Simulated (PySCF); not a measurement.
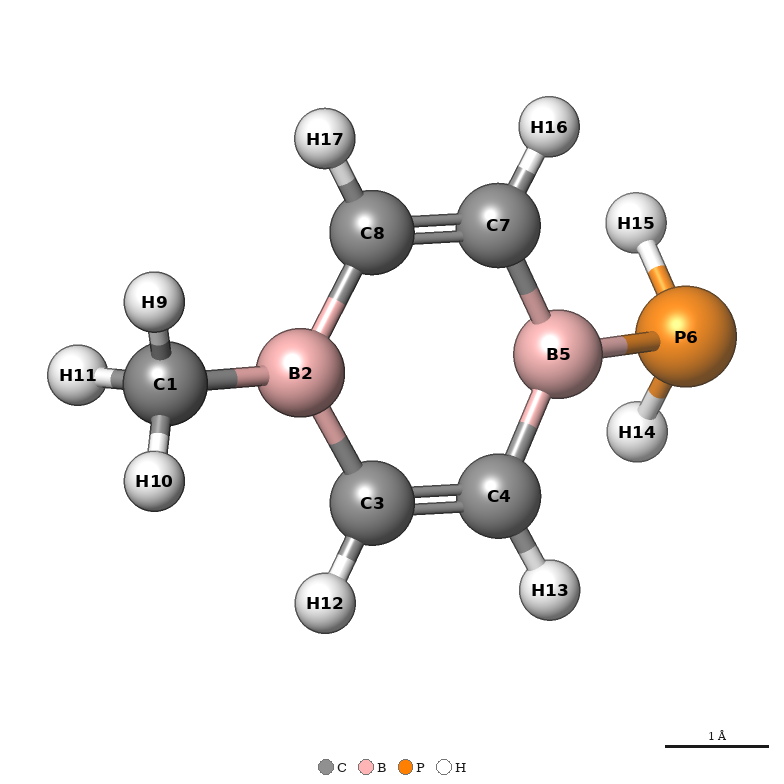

The atoms are numbered. Computed geometry: GFN2-xTB optimisation. No frequency run is at hand to confirm it as a minimum.

List the bonds and their lengths. Leave out bonds to hydrogen.

| bond | length (Å) | order |
| --- | --- | --- |
| C1–B2 | 1.577 | single |
| B2–C3 | 1.554 | single |
| B2–C8 | 1.554 | single |
| C3–C4 | 1.349 | double |
| C4–B5 | 1.542 | single |
| B5–P6 | 1.879 | single |
| B5–C7 | 1.542 | single |
| C7–C8 | 1.349 | double |

Timing: the TDDFT PBE0/def2-SVPD run behind this (17 atoms in its input) needed 84 s (wall time) on one thread of Arm Neoverse N1, with a peak memory of 0.89 GiB. The host was shared with other jobs.
